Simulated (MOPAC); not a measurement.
# CH3BrZn (ZnMeBr): PM6-D3 (COSMO toluene)

We compute a geometry optimisation of CH3BrZn (ZnMeBr). 

Program for the calculation: MOPAC 23.2.5.

7 further runs of the same task are left out: 4 that didn't finish, 3 set aside as unsound or not needed.

## Step 1: Starting point

CH3BrZn has 6 atoms, charge 0, and is taken as a singlet. SMILES: `[CH3][Zn][Br]`. Geometry: a GFN2-xTB relaxation, a rough one for these elements and not checked as a minimum. The run starts from this shape.

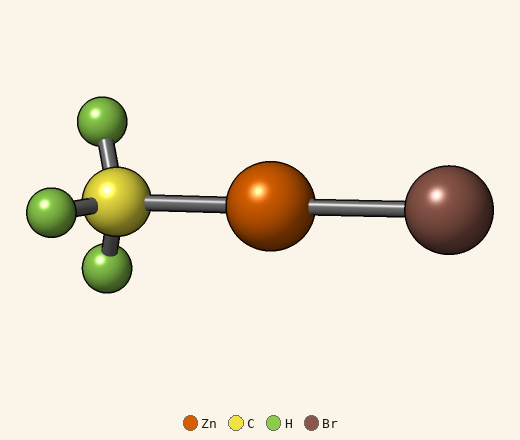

The structure, seen from a chosen angle (zinc orange, carbon yellow, hydrogen green, bromine brown).

## Step 2: A geometry optimisation at PM6-D3 (COSMO toluene)

The input, mol.xyz:

```xyz
6
ZnMeBr, PM6-D3
Zn    -0.010700     0.019750    -1.147480
C      0.003980    -0.000660     0.856980
H     -0.439740     0.902060     1.259730
H      1.015400    -0.070930     1.237940
H     -0.556690    -0.844760     1.240360
Br    -0.012250    -0.005460    -3.447520
```

The input, mol.mop:

```
PM6-D3 EPS=2.37 GNORM=0.1 CYCLES=200 BFGS AUX(PRECISION=6) T=10M THREADS=1
ZnMeBr, PM6-D3

Zn   0.000000  1    0.000000  1    0.000000  1     0   0   0
C    2.004618  1    0.000000  1    0.000000  1     1   0   0
H    1.083512  1  111.112300  1    0.000000  1     2   1   0
H    1.083069  1  111.051854  1  240.013691  1     2   1   3
H    1.083437  1  110.975593  1  119.928162  1     2   1   3
Br   4.812956  1   10.145676  1  180.524939  1     3   1   2
```

Command:

```console
obabel mol.xyz -omopin -xk "PM6-D3 EPS=2.37 GNORM=0.1 CYCLES=200 BFGS AUX(PRECISION=6) T=10M THREADS=1" -O mol.mop
mopac mol.mop
```

mol.out:

```text
MOPAC v23.2.5
PM6-D3 CALCULATION RESULTS
[...]
 *  GNORM      - EXIT WHEN GRADIENT NORM DROPS BELOW 0.100
[...]
           Empirical Formula: C H3 Zn Br  =     6 atoms
      MOLECULAR POINT GROUP   :   C3
[...]
 CYCLE:     1 TIME:   0.008 TIME LEFT: 10.00M  GRAD.:    11.208 HEAT: -14.86577
[...]
 CYCLE:    24 TIME:   0.020 TIME LEFT:  9.99M  GRAD.:     1.317 HEAT: -15.26205
[...]
     SCF FIELD WAS ACHIEVED
[...]
          FINAL HEAT OF FORMATION =        -15.26205 KCAL/MOL =     -63.85642 KJ/MOL
          VAN DER WAALS AREA      =        107.83 SQUARE ANGSTROMS
          DIELECTRIC ENERGY       =         -0.19148 EV
          COSMO AREA              =        107.83 SQUARE ANGSTROMS
          COSMO VOLUME            =         85.14 CUBIC ANGSTROMS
          GRADIENT NORM           =          1.30708          =       0.53361 PER ATOM
          IONIZATION POTENTIAL    =         10.319336 EV
          HOMO LUMO ENERGIES (EV) =        -10.319  0.409
          NO. OF FILLED LEVELS    =          8
          MOLECULAR WEIGHT        =        160.3187         POINT GROUP:  Cs
[...]
                             CARTESIAN COORDINATES
   1   Zn        0.010000000     0.010000000     0.010000000
   2    C        1.934957386     0.010000000     0.010000000
   3    H        2.384291354     1.018025187     0.010000000
   4    H        2.367601554    -0.499349652    -0.867801457
   5    H        2.367688050    -0.499233674     0.887880255
   6   Br       -2.268593669    -0.071188153     0.006076257
           Empirical Formula: C H3 Zn Br  =     6 atoms
      MOLECULAR POINT GROUP   :   Cs
[...]
              NET ATOMIC CHARGES AND DIPOLE CONTRIBUTIONS
  ATOM NO.   TYPE          CHARGE      No. of ELECS.   s-Pop       p-Pop       d-Pop
    1         Zn           0.497216        1.5028     1.05729     0.44549
    2          C          -0.658904        4.6589     1.04135     3.61755
    3          H           0.167402        0.8326     0.83260
    4          H           0.167454        0.8325     0.83255
    5          H           0.167522        0.8325     0.83248
    6         Br          -0.340691        7.3407     1.97226     5.36719     0.00125
 DIPOLE           X         Y         Z       TOTAL
 POINT-CHG.     3.339     0.124     0.007     3.341
 HYBRID        -0.550     0.025    -0.000     0.551
 SUM            2.789     0.149     0.006     2.793
[...]
 * JOB ENDED NORMALLY *
[...]
```

Wall time 0.43 s (1 thread of AMD EPYC 9R14 (Zen 4), shared host).

Steps, from the record of the run:

| step | energy from the first frame kept (eV) |
| --- | --- |
| 0 | 0.0000 |
| 1 | -0.0116 |
| 2 | -0.0163 |
| 3 | -0.0165 |
| 4 | -0.0171 |
| 5 | -0.0171 |
| 6 | -0.0171 |
| 7 | -0.0171 |
| 8 | -0.0171 |
| 9 | -0.0171 |
| 10 | -0.0171 |
| 11 | -0.0171 |
| 12 | -0.0171 |
| 13 | -0.0172 |
| 14 | -0.0172 |
| 15 | -0.0172 |
| 16 | -0.0172 |
| 17 | -0.0172 |
| 18 | -0.0172 |
| 19 | -0.0172 |
| 20 | -0.0172 |
| 21 | -0.0172 |
| 22 | -0.0172 |
| 23 | -0.0172 |

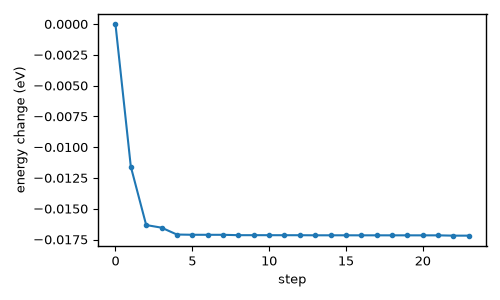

Energy along the run.

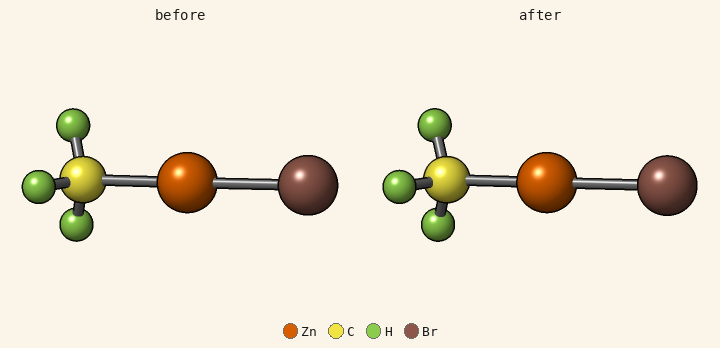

Before and after, at one scale.

After the run. Bond lengths: Zn1–C2 1.925 Å, Zn1–Br6 2.280 Å, C2–H3 1.104 Å, C2–H4 1.103 Å, C2–H5 1.103 Å. Angles: C2–Zn1–Br6 178.0°, Zn1–C2–H3 114.0°, Zn1–C2–H4 113.1°, Zn1–C2–H5 113.1°, H3–C2–H4 105.2°, H3–C2–H5 105.2°, H4–C2–H5 105.4°.

## Step 3: Results

At PM6-D3 (COSMO toluene):

```
         quantity           value
    dipole moment          2.79 D
      HOMO energy       -10.32 eV
      LUMO energy         0.41 eV
    HOMO–LUMO gap        10.73 eV
heat of formation  -15.3 kcal/mol
```

In words: At the final geometry: Bond lengths: Zn1–C2 1.925 Å, Zn1–Br6 2.280 Å, C2–H3 1.104 Å, C2–H4 1.103 Å, C2–H5 1.103 Å. Angles: C2–Zn1–Br6 178.0°, Zn1–C2–H3 114.0°, Zn1–C2–H4 113.1°, Zn1–C2–H5 113.1°, H3–C2–H4 105.2°, H3–C2–H5 105.2°, H4–C2–H5 105.4°. The optimisation stopped short of its gradient threshold. The optimisation took 23 steps and changed the energy by -0.017 eV.
